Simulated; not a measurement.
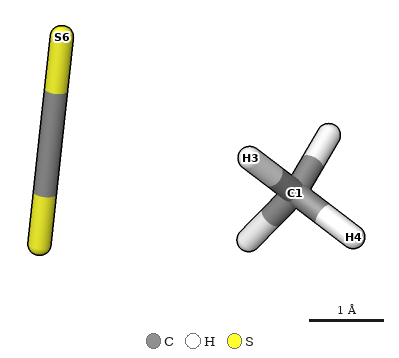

This is the input geometry for a relaxation of C2H4S2. A stick model, seen at a tilt.

Level of theory: RKS PBE0-D4/def2-TZVP.

Input
```yaml
crystal:
  periodic: [false, false, false]
  atoms:
    - {symbol: C, position_ang: [0.153407, 0.029216, -1.397842]}
    - {symbol: H, position_ang: [-0.945664, 0.005082, -1.523009]}
    - {symbol: H, position_ang: [0.457098, 1.021959, -1.016477]}
    - {symbol: H, position_ang: [0.641009, -0.158546, -2.372973]}
    - {symbol: H, position_ang: [0.458005, -0.750178, -0.674160]}
    - {symbol: S, position_ang: [-0.958442, 1.341038, 2.139361]}
    - {symbol: C, position_ang: [-0.254940, -0.048990, 2.329329]}
    - {symbol: S, position_ang: [0.449627, -1.439682, 2.515771]}
basis:
  gaussian: {orbitals: def2-TZVP}
hamiltonian: {xc: pbe0, dispersion: d4}
relax: {f_tol: 0.005, max_steps: 200}
```

Run as
```bash
dft run in.yaml --threads 4 --pin off --events-out ev --progress --plain --max-ram 9574MiB
```

Where does the relaxation end?

H2 moves most after the best rigid fit: 0.23 Å. Largest moves by element: H 0.23 Å, S 0.14 Å, C 0.06 Å. Some distances before and after: C7–S8 1.570 → 1.548 Å, C1–H2 1.106 → 1.090 Å. The energy falls by 1.06 kcal/mol in 11 accepted moves (13 points after the start). Largest force component: 1 eV/Å at the start, 0.0043 eV/Å at the end. The line search rejected the trial steps at points 7, 10 of the run, counted from 0. The run took 23 s on 4 threads of Arm Neoverse V1 (shared host).

Step by step:

```tsv
step	E − E(0), kcal/mol	largest force component, eV/Å	note
0	0.00	1.0299	
1	-0.89	0.4654	
2	-1.03	0.0257	
3	-1.04	0.0086	
4	-1.04	0.0580	
5	-1.05	0.0375	
6	-1.05	0.0291	
7	-1.05	0.0777	rejected
8	-1.05	0.0270	
9	-1.05	0.0305	
10	-1.05	0.0417	rejected
11	-1.06	0.0023	
12	-1.06	0.0019	
13	-1.06	0.0043
```

The structure at the end:

```xyz
8

C     0.1889    0.0293   -1.4099
H    -0.8951    0.0875   -1.3151
H     0.6310    0.9726   -1.0902
H     0.4540   -0.1636   -2.4492
H     0.5651   -0.7783   -0.7827
S    -1.0795    1.2814    2.1470
C    -0.3148   -0.0490    2.3499
S     0.4506   -1.3799    2.5503
```

After the run, drawn alike:

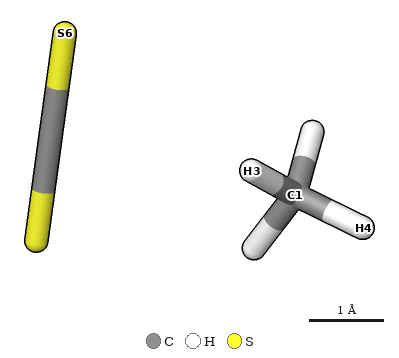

Limits of the set-up: the start holds two separate molecules, 3.2 Å apart at their closest, whose relative position is a soft coordinate.
